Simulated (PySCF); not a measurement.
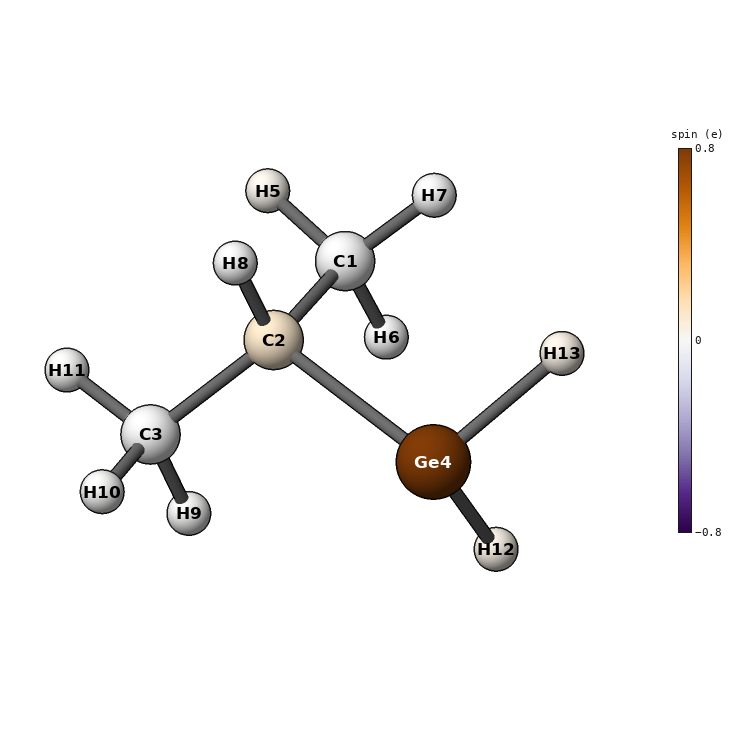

Atoms are coloured by their Mulliken spin populations. Charge 0, doublet. The computed structure is the end point of a GFN2-xTB optimisation. No frequency run is at hand to confirm it as a minimum. Properties computed with UKS B3LYP, def2-TZVP-core on Ge, pcH-1 on C H, non-relativistic (PySCF 2.14.0).

### Which atom carries the largest spin population?

Ge4 (0.80 e).

### Which atom has the lowest spin population?

C1, C3, H6, H7, H8, H9, H10, H11 (0.00 e).

Give the Mulliken spin populations atom by atom.

```csv
atom,value (e)
C1,0.00
C2,0.10
C3,0.00
Ge4,0.80
H5,0.03
H6,0.00
H7,0.00
H8,0.00
H9,0.00
H10,0.00
H11,0.00
H12,0.04
H13,0.04
```

Mulliken values depend strongly on the basis set. The geometry is semi-empirical. Around Ge such bond lengths and angles can be off by a tenth of an ångström or more and by several degrees, and values that hang on the shape move with them.

Time and hardware: the PySCF run behind this (13 atoms in its input) took 2.3 min of wall time on one thread of Arm Neoverse N1, with a peak memory of 1 GiB. The host was shared with other jobs, which can slow a run.
